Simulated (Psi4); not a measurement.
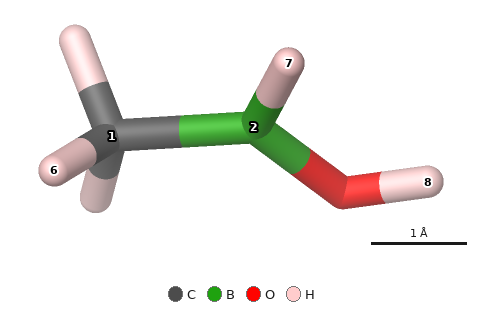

The structure as given in the input (stick view, seen at a tilt; atoms are numbered from 1 in the order of the input).

# Run report: CH5BO, property calculation

The run: property calculation of CH5BO. Method and program: r2SCAN/def2-SVP, RKS (Psi4 1.11).

The geometry comes from this level: PBE0-D4/def2-TZVP.

**Input file (calc.py)**
```python
import psi4

psi4.set_memory('1600 MB')
psi4.set_num_threads(1)
psi4.core.set_output_file('run.log', False)

molecule = psi4.geometry("""
C     -0.618600     0.710300    -0.324600
B      0.508800    -0.240100     0.180200
O      0.240700    -1.558300     0.355600
H     -1.568300     0.201200    -0.499400
H     -0.308500     1.205100    -1.251900
H     -0.780500     1.520100     0.395700
H      1.620500     0.163100     0.420800
H      0.998200    -2.058400     0.667700
units angstrom
symmetry c1
""")

psi4.set_options({
    'basis': 'def2-SVP',
    'puream': True,
    'scf_type': 'pk',
    'dft_radial_points': 99,
    'dft_spherical_points': 590,
})

e_tot, wfn = psi4.energy('R2SCAN', return_wfn=True)
psi4.oeprop(wfn, 'DIPOLE', 'QUADRUPOLE', 'MULLIKEN_CHARGES', 'LOWDIN_CHARGES')
print(f'total energy {e_tot:.8f} hartree = {e_tot * 27.211386:.5f} eV')
```

Command:
```bash
python calc.py
```

**The program's output**
```
=> Loading Basis Set <=

    Name: DEF2-SVP
    Role: ORBITAL
    Keyword: BASIS

         ---------------------------------------------------------
                                   SCF
                              RKS Reference
                        1 Threads,   1525 MiB Core
         ---------------------------------------------------------

  ==> Geometry <==

    Molecular point group: c1
    Full point group: C1

    Geometry (in Angstrom), charge = 0, multiplicity = 1:

       Center              X                  Y                   Z               Mass
    ------------   -----------------  -----------------  -----------------  -----------------
         C           -0.663769331791     1.119111847065    -0.404232425450    12.000000000000
         B            0.463630668209     0.168711847065     0.100567574550    11.009305360000
         O            0.195530668209    -1.149488152935     0.275967574550    15.994914619570
         H           -1.613469331791     0.610011847065    -0.579032425450     1.007825032230
         H           -0.353669331791     1.613911847065    -1.331532425450     1.007825032230
         H           -0.825669331791     1.928911847065     0.316067574550     1.007825032230
         H            1.575330668209     0.571911847065     0.341167574550     1.007825032230
         H            0.953030668209    -1.649588152935     0.588067574550     1.007825032230

  Running in c1 symmetry.

  Rotational constants: A =      1.60575  B =      0.28851  C =      0.25593 [cm^-1]
  Rotational constants: A =  48139.10949  B =   8649.22303  C =   7672.54302 [MHz]
  Nuclear repulsion =   66.592600872375016

  Charge       = 0
  Multiplicity = 1
  Electrons    = 24
  Nalpha       = 12
  Nbeta        = 12

  ==> Algorithm <==

  SCF Algorithm Type is PK.
  DIIS enabled.
  MOM disabled.
  Fractional occupation disabled.
  Guess Type is SAD.
  Energy threshold   = 1.00e-06
  Density threshold  = 1.00e-06
  Integral threshold = 1.00e-12

  ==> Primary Basis <==

  Basis Set: DEF2-SVP
    Blend: DEF2-SVP
    Number of shells: 33
    Number of basis functions: 67
    Number of Cartesian functions: 70
    Spherical Harmonics?: true
    Max angular momentum: 2

  ==> DFT Potential <==

   => LibXC <=

    Version 7.1.2

   => Composite Functional: R2SCAN <=

    r2SCAN Meta-GGA XC Functional  (0.1021/acs.jpclett.0c02405)

    Deriv               =              1
    GGA                 =           TRUE
    Meta                =           TRUE

    Exchange Hybrid     =          FALSE
    MP2 Hybrid          =          FALSE

   => Exchange Functionals <=

    1.0000   XC_MGGA_X_R2SCAN

   => Correlation Functionals <=

    1.0000   XC_MGGA_C_R2SCAN

   => LibXC Density Thresholds  <==

    XC_MGGA_C_R2SCAN:  1.00E-15
    XC_MGGA_X_R2SCAN:  1.00E-11

   => Molecular Quadrature <=

    Radial Scheme          =       TREUTLER
    Pruning Scheme         =           NONE
    Nuclear Scheme         =       TREUTLER

    Blocking Scheme        =         OCTREE
    BS radius alpha        =              1
    Pruning alpha          =              1
    Radial Points          =             99
    Spherical Points       =            590
    Total Points           =         444559
    Total Blocks           =           3181
    Max Points             =            256
    Max Functions          =             67
    Weights Tolerance      =       1.00E-15

  ==> Integral Setup <==

  Using in-core PK algorithm.
   Calculation information:
      Number of atoms:                   8
      Number of AO shells:              33
      Number of primitives:             61
      Number of atomic orbitals:        70
      Number of basis functions:        67

      Integral cutoff                 1.00e-12
      Number of threads:                 1

  Performing in-core PK
  Using 5191562 doubles for integral storage.
  We computed 155056 shell quartets total.
  Whereas there are 157641 unique shell quartets.

  ==> DiskJK: Disk-Based J/K Matrices <==

    J tasked:                  Yes
    K tasked:                   No
    wK tasked:                  No
    Memory [MiB]:              153
    Schwarz Cutoff:          1E-12

  Cached 50.0% of DFT collocation blocks in 0.934 [GiB].

  Minimum eigenvalue in the overlap matrix is 9.3841378469E-03.
  Reciprocal condition number of the overlap matrix is 1.7030617589E-03.
    Using symmetric orthogonalization.

  ==> Pre-Iterations <==

  SCF Guess: Superposition of Atomic Densities via on-the-fly atomic UHF (no occupation information).

   -------------------------
    Irrep   Nso     Nmo
   -------------------------
     A         67      67
   -------------------------
    Total      67      67
   -------------------------

  ==> Iterations <==

                        Total Energy        Delta E     RMS |[F,P]|

   @RKS iter SAD:  -140.43609809020197   -1.40436e+02   0.00000e+00
   @RKS iter   1:  -140.69818344924067   -2.62085e-01   1.27173e-02 ADIIS/DIIS
   @RKS iter   2:  -140.36971399723086    3.28469e-01   1.77481e-02 ADIIS/DIIS
   @RKS iter   3:  -141.02853365955056   -6.58820e-01   3.11269e-03 ADIIS/DIIS
   @RKS iter   4:  -141.04633913094290   -1.78055e-02   9.42976e-04 ADIIS/DIIS
   @RKS iter   5:  -141.04823242788700   -1.89330e-03   1.09381e-04 ADIIS/DIIS
   @RKS iter   6:  -141.04826163210956   -2.92042e-05   2.82488e-05 DIIS
   @RKS iter   7:  -141.04826348564728   -1.85354e-06   8.64949e-06 DIIS
   @RKS iter   8:  -141.04826366419573   -1.78548e-07   1.51547e-06 DIIS
   @RKS iter   9:  -141.04826367008050   -5.88477e-09   2.32054e-07 DIIS
  Energy and wave function converged.

  ==> Post-Iterations <==

   Electrons on quadrature grid:
      Ntotal   =   24.0000003360 ; deviation = 3.360e-07

    Orbital Energies [Eh]
    ---------------------

    Doubly Occupied:

       1A    -18.979685     2A    -10.013897     3A     -6.648437
       4A     -0.977692     5A     -0.651439     6A     -0.518150
       7A     -0.418267     8A     -0.366945     9A     -0.354137
      10A     -0.336173    11A     -0.320856    12A     -0.267250

    Virtual:

      13A     -0.006402    14A      0.065879    15A      0.098442
      16A      0.148556    17A      0.148627    18A      0.171363
      19A      0.223505    20A      0.256369    21A      0.298592
      22A      0.351670    23A      0.351952    24A      0.492354
      25A      0.508107    26A      0.538543    27A      0.592511
      28A      0.652792    29A      0.698679    30A      0.700495
      31A      0.713919    32A      0.723486    33A      0.866360
      34A      0.951415    35A      0.961290    36A      1.006515
      37A      1.073303    38A      1.153535    39A      1.197162
      40A      1.283314    41A      1.373580    42A      1.418918
      43A      1.448812    44A      1.488112    45A      1.540848
      46A      1.552229    47A      1.740859    48A      1.781184
      49A      1.812512    50A      1.821731    51A      1.918371
      52A      2.044516    53A      2.070215    54A      2.206885
      55A      2.259493    56A      2.411373    57A      2.453379
      58A      2.496561    59A      2.718666    60A      2.772659
      61A      2.892422    62A      2.972579    63A      3.014601
      64A      3.030884    65A      3.171932    66A      3.359895
      67A      3.788756

    Final Occupation by Irrep:
              A
    DOCC [    12 ]
    NA   [    12 ]
    NB   [    12 ]

  @RKS Final Energy:  -141.04826367008050

   => Energetics <=

    Nuclear Repulsion Energy =             66.5926008723750158
    One-Electron Energy =                -322.6155024065326415
    Two-Electron Energy =                 134.8436940547772735
    DFT Exchange-Correlation Energy =     -19.8690561907001175
    Empirical Dispersion Energy =           0.0000000000000000
    VV10 Nonlocal Energy =                  0.0000000000000000
    Total Energy =                       -141.0482636700805017

Computation Completed

Properties will be evaluated at   0.000000,   0.000000,   0.000000 [a0]

Properties computed using the SCF density matrix

 Multipole Moments:

 ------------------------------------------------------------------------------------
     Multipole            Electronic (a.u.)      Nuclear  (a.u.)        Total (a.u.)
 ------------------------------------------------------------------------------------

 L = 1.  Multiply by 2.5417464519 to convert [e a0] to [Debye]
 Dipole X            :          1.0470017           -0.6891150            0.3578867
 Dipole Y            :         -2.8902758            2.7164517           -0.1738241
 Dipole Z            :          0.8538700           -0.7182437            0.1356263
 Magnitude           :                                                    0.4203477

 ------------------------------------------------------------------------------------

	total time  =         25 seconds =       0.42 minutes

Properties will be evaluated at   0.000000,   0.000000,   0.000000 [a0]
OEProp: No title given, name of density matrix used for the following properties is 'SCF density'

 Multipole Moments:

 ------------------------------------------------------------------------------------
     Multipole            Electronic (a.u.)      Nuclear  (a.u.)        Total (a.u.)
 ------------------------------------------------------------------------------------

 L = 1.  Multiply by 2.5417464519 to convert [e a0] to [Debye]
 Dipole X            :          1.0470017           -0.6891150            0.3578867
 Dipole Y            :         -2.8902758            2.7164517           -0.1738241
 Dipole Z            :          0.8538700           -0.7182437            0.1356263
 Magnitude           :                                                    0.4203477

 L = 2.  Multiply by 1.3450342976 to convert [e a0^2] to [Debye ang]
 Quadrupole XX       :        -52.9529758           38.6538934          -14.2990824
 Quadrupole XY       :         32.3229959          -34.5779137           -2.2549178
 Quadrupole XZ       :        -15.7558622           16.1298524            0.3739902
 Quadrupole YY       :       -113.2182455           99.8938306          -13.3244149
 Quadrupole YZ       :         27.1857627          -27.9782301           -0.7924674
 Quadrupole ZZ       :        -29.2338236           15.3935455          -13.8402781
 Traceless XX        :         12.1820392          -12.6598631           -0.4778239
 Traceless YY        :        -48.0832305           48.5800741            0.4968436
 Traceless ZZ        :         35.9011914          -35.9202110           -0.0190196

 ------------------------------------------------------------------------------------
  Mulliken Charges: (a.u.)
   Center  Symbol    Alpha    Beta     Spin     Total
       1     C     3.08481  3.08481  0.00000 -0.16961
       2     B     2.47572  2.47572  0.00000  0.04856
       3     O     4.06459  4.06459  0.00000 -0.12919
       4     H     0.47552  0.47552  0.00000  0.04897
       5     H     0.47322  0.47322  0.00000  0.05355
       6     H     0.47323  0.47323  0.00000  0.05354
       7     H     0.54904  0.54904  0.00000 -0.09808
       8     H     0.40387  0.40387  0.00000  0.19226

   Total alpha = 12.00000, Total beta = 12.00000, Total charge =  0.00000

  Lowdin Charges: (a.u.)
   Center  Symbol    Alpha    Beta     Spin     Total
       1     C     3.07711  3.07711  0.00000 -0.15422
       2     B     2.53287  2.53287  0.00000 -0.06573
       3     O     3.98228  3.98228  0.00000  0.03544
       4     H     0.47976  0.47976  0.00000  0.04049
       5     H     0.47298  0.47298  0.00000  0.05404
       6     H     0.47298  0.47298  0.00000  0.05403
       7     H     0.53364  0.53364  0.00000 -0.06727
       8     H     0.44839  0.44839  0.00000  0.10322

  Total alpha = 12.00000, Total beta = 12.00000, Total charge =  0.00000
```

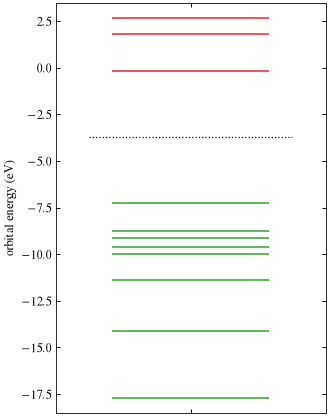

Orbital energies near the frontier; the dotted line parts filled from empty levels, and levels within 0.02 eV of each other stand side by side. Highest filled −7.27 eV, lowest empty −0.17 eV, 7.10 eV apart.

**Key numbers**

- outcome: converged
- total energy: −141.048264 hartree
- basis functions: 67
- HOMO: −7.27 eV
- LUMO: −0.17 eV
- dipole moment: 1.07 D
- hardware: 1 thread of AMD EPYC (Zen 3), 24 GiB of memory available, shared host
- wall time: 26 s
- peak memory: 1.2 GiB
